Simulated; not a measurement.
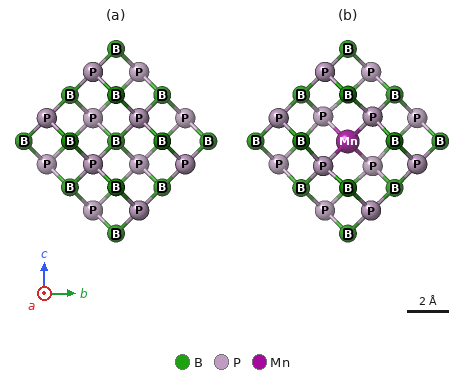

Left: perfect BP. Right: the same region with one point defect, after relaxing the atoms in a supercell of 64 sites. A ball-and-stick model of the atoms within 4.6 Å of one point, in a slice 5.0 Å thick across the line of sight, seen along the a axis.

Computed with DFT, PBEsol, PAW, plane waves. (plane-wave cutoff 420 eV; k-point mesh 1 × 1 × 1; mesh shifted by (0.25, 0.25, 0.25); collinear spin) Fermi-Dirac smearing of 0.01 eV. The axes drawn are those of the host's conventional cell.

> Which defect is it?

A boron atom is replaced by manganese.

The charge state of the cell is 0.

> How does the lattice respond?

In the host the B atom has 4 P at 1.96 Å; the Mn atom ends with 4 P at 2.09 to 2.11 Å. Of the host's atoms, a phosphorus atom moves furthest from its site, by 0.14 Å. The cell ends without a net magnetic moment.

Time and hardware: the PBEsol relaxation behind this (64 atoms in its input) took 57 s of wall time on 7 threads of Arm Neoverse V2. The machine was shared, and the program was a development build.
